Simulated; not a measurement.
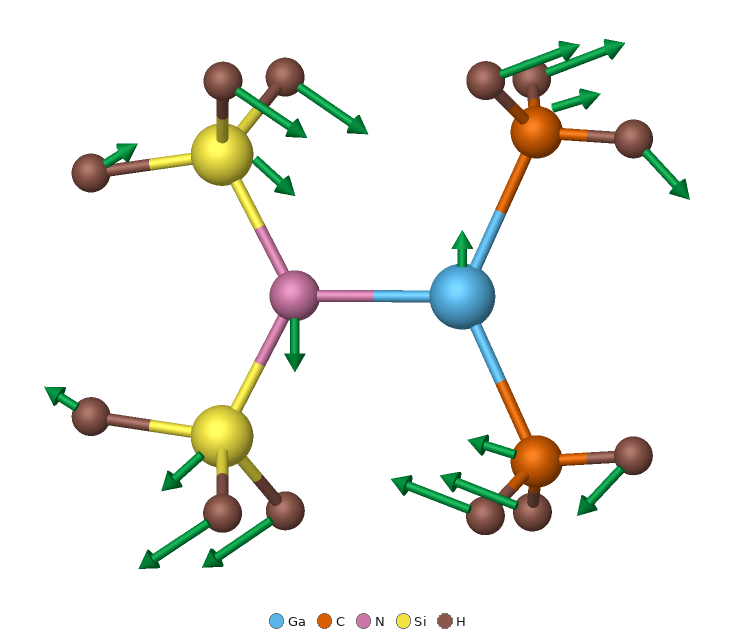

The arrows show one normal mode. Harmonic vibrations computed with RKS PBE0-D4/def2-TZVP at a stationary point of the same level.

What kind of motion is it?

Answer. Mostly angle bending.

Estimate its harmonic wavenumber.

Answer. 187 cm⁻¹; it is mode 10 of 48 counted from the lowest.

Cost: the PBE0-D4/def2-TZVP vibrational analysis behind this (18 atoms in its input) needed 3.4 min of wall time on one NVIDIA H100 GPU, with 4 threads of AMD EPYC 7R13. The host and GPU were shared, and the program was a development build.
